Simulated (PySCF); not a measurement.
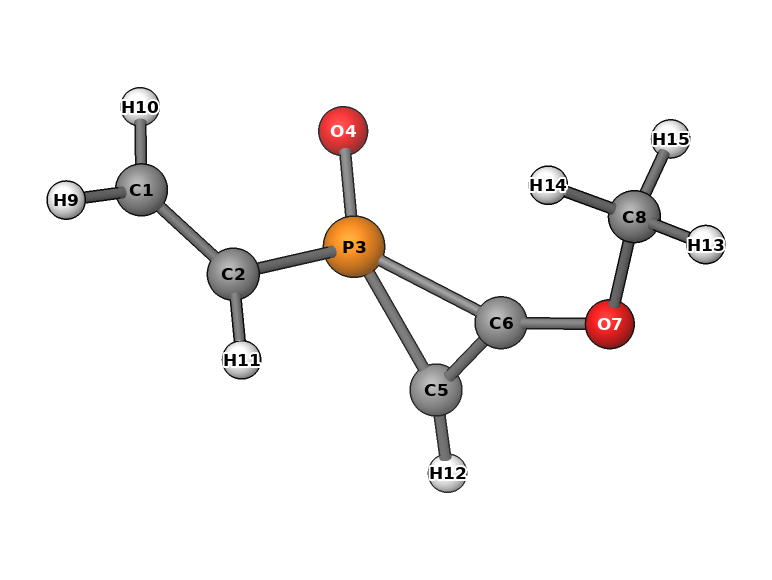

The geometry was computed by an optimisation with GFN2-xTB. No frequency run is at hand to confirm it as a minimum. Method: B3LYP/pcJ-1 indirect spin-spin coupling, non-relativistic, gas phase (PySCF 2.14.0). Isotopes: 13C, 1H, 17O, 31P.

Give the spin–spin coupling constants of these pairs, with the number of bonds between them: P3/O4, P3/C6, P3/C5, C1/P3, P3/H11, P3/O7, P3/H12, P3/H10.

| pair | bonds apart | J (Hz) |
| --- | --- | --- |
| P3, O4 | 1 | 266.8 |
| P3, C6 | 1 | −19.2 |
| P3, C5 | 1 | 26.6 |
| C1, P3 | 2 | 3.5 |
| P3, H11 | 2 | 42.6 |
| P3, O7 | 2 | 1.6 |
| P3, H12 | 2 | 6.2 |
| P3, H10 | 3 | 36.7 |

The geometry is semi-empirical. Around P such bond lengths and angles can be off by a tenth of an ångström or more and by several degrees, and values that hang on the shape move with them.

Cost: the B3LYP/pcJ-1 indirect spin-spin coupling run behind this (15 atoms in its input) needed 4.7 min of wall time on one thread (processor not recorded).
